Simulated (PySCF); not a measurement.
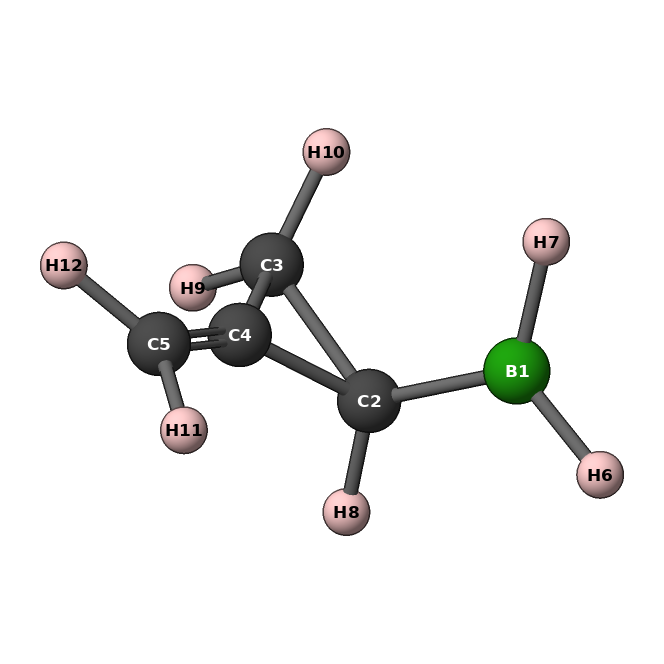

The questions are on isotropic NMR shieldings of the H atoms. The computed structure is the end point of a PBE0-D3(BJ)/def2-SVP optimisation. No frequency run is at hand to confirm it as a minimum. Level of theory: GIAO WP04/pcSseg-2 NMR shielding, non-relativistic, gas phase (PySCF 2.14.0).

Give the isotropic NMR shieldings of the H atoms atom by atom.

| atom | σ (ppm) |
| --- | --- |
| H6 | 25.64 |
| H7 | 26.43 |
| H8 | 29.61 |
| H9 | 29.81 |
| H10 | 29.82 |
| H11 | 26.30 |
| H12 | 26.01 |

The WP04/pcSseg-2 NMR shielding run behind this (12 atoms in its input) took 30 s of wall time on one thread of Arm Neoverse V2, with a peak memory of 1.1 GiB. The host was shared with other jobs.
